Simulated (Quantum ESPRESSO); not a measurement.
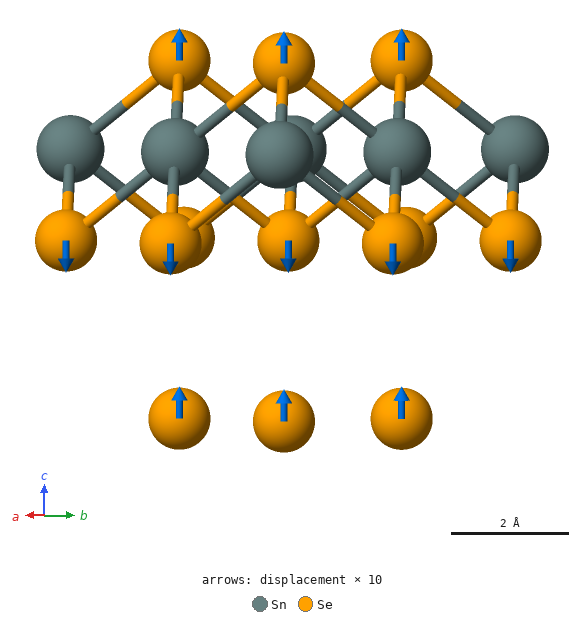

This is a relaxation of a crystal of SnSe2 (a generated structure, set up in P-3m1). The starting structure is drawn; blue arrows show the displacements (the part carried along by the change of the cell is left out), 10 times their true length.

The picture is a ball-and-stick view of the atoms within 5.0 Å of the atom that moves most (axes of the cell of the calculation), seen from a free direction.

The run lets cell and atoms move.

All numbers below come from Kohn-Sham DFT of a periodic cell, PBEsol, PseudoDojo 0.4.1 SR PBEsol standard (Quantum ESPRESSO 7.5).

The input:
```
&CONTROL
  calculation = 'vc-relax'
  prefix = 'pwscf'
  outdir = './tmp'
  pseudo_dir = './pseudo'
  tprnfor = .true.
  tstress = .true.
  disk_io = 'low'
  nstep = 40
  forc_conv_thr = 0.0004
  etot_conv_thr = 1d-05
/
&SYSTEM
  ibrav = 0
  nat = 3
  ntyp = 2
  ecutwfc = 86
  nbnd = 32
  occupations = 'smearing'
  smearing = 'gaussian'
  degauss = 0.00367493
/
&ELECTRONS
  conv_thr = 6d-10
  electron_maxstep = 120
  mixing_beta = 0.5
/
&IONS
  ion_dynamics = 'bfgs'
/
&CELL
  cell_dynamics = 'bfgs'
  press = 0
  press_conv_thr = 0.3
/
ATOMIC_SPECIES
Sn   118.7100 Sn.upf
Se    78.9710 Se.upf
CELL_PARAMETERS angstrom
   3.8110000000    0.0000000000    0.0000000000
  -1.9055000000    3.3004228138    0.0000000000
   0.0000000000    0.0000000000    6.1370000000
ATOMIC_POSITIONS crystal
Sn     0.0000000000    0.0000000000    0.0000000000
Se     0.3333333333    0.6666666667    0.2500000000
Se     0.6666666667    0.3333333333    0.7500000000
K_POINTS automatic
8 8 5 0 0 0
```

Command:
```bash
OMP_NUM_THREADS=1 pw.x -in pw.in > pw.out
```

> Atoms of which element are displaced furthest, and by how much?

Selenium: up to 0.055 Å, against 0.000 Å for tin.

> Describe the change and its energy.

Over 16 geometry steps the energy falls by 32.3 meV per cell of the calculation. Largest force component: 0.56 eV/Å at the start, 0.0025 eV/Å at the end. Pressure: 2.46 GPa at the start and 0.02 GPa at the end. The largest moves relative to the cell, 0.055 Å, are those of Se atoms. Sn stays in place. Cell: a = b 3.811 → 3.824 Å (+0.3 %), c 6.137 → 6.124 Å (−0.2 %). Volume +0.5 %. Near-neighbour distances that change, for instance: Se–Sn 2.682 → 2.719 Å. The space group stays P-3m1 (No. 164). Cost: 18 min on 1 thread of Intel(R) Xeon(R) 6975P-C (Granite Rapids), on a shared host, peak memory 0.23 GiB.

Limits of the set-up: layers or molecules are held without a dispersion correction, so their spacing is unreliable.
